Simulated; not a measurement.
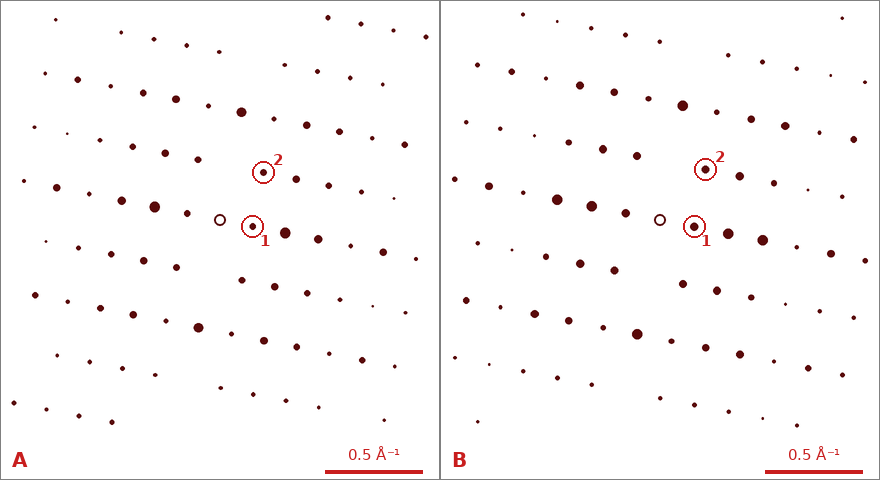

Kinematic electron diffraction patterns (120 kV, B = 0.5 Å², same scale) along [101] of the run's own cell, for the start and the end of one relaxation of CsP2 with DFT PBE, scalar-relativistic, plane waves, PAW. k mesh 10×8×4. The start is a generated model structure, and the relaxation ends in the nearest stationary point of its symmetry, not necessarily the ground state. Spot 1 is 0 -1 0 and spot 2 is 1 -1 -1 in both.

Start structure:

```
CELL_PARAMETERS angstrom
3.75881 0.00000 0.00000
0.00000 5.80173 0.00000
0.00000 0.00000 10.10363
ATOMIC_POSITIONS crystal
Cs 0.50000 0.00000 0.25000
Cs 0.50000 0.00000 0.75000
P 0.24602 0.59738 0.00000
P 0.75398 0.40262 0.00000
P 0.75398 0.59738 0.50000
P 0.24602 0.40262 0.50000
```

Which pattern belongs to the start structure, and which to the relaxed one?

Answer. A is the start: its cell gives d(1) = 5.802 Å, d(2) = 3.011 Å and an angle of 58.7°. B is the relaxed structure, with d(1) = 5.547 Å (-4.4 %), d(2) = 2.846 Å (-5.5 %) and 59.1°.

Name reflections whose intensity changes strongly on relaxation.

Answer. 0 3 0 goes from 42 to 94 % of the strongest spot; 0 1 0 goes from 15 to 34 % of the strongest spot; 1 1 -1 goes from 16 to 32 % of the strongest spot.

Summarise the relaxation behind the change.

Answer. The volume changed by -5.7 % to 34.64 Å³ an atom; with the mean shift removed, the atoms moved by up to 0.13 Å relative to the cell; the space group stayed Pccm (No. 49); the free energy fell by 64 meV an atom. Relaxed cell: a = 3.486 Å, b = 5.547 Å, c = 10.748 Å, α = 90.00°, β = 90.00°, γ = 90.00°.

The PBE cell relaxation behind this (6 atoms in its input) took 4.7 min of wall time on one thread of Arm Neoverse V1, with a peak memory of 0.67 GiB. Command: `dft run input.yaml --threads 1 --pin off --max-ram 2560MiB --backend cpu --events-out ev --progress --plain --runs-dir out`. The host was shared, so the time is rough. The program was a development build.
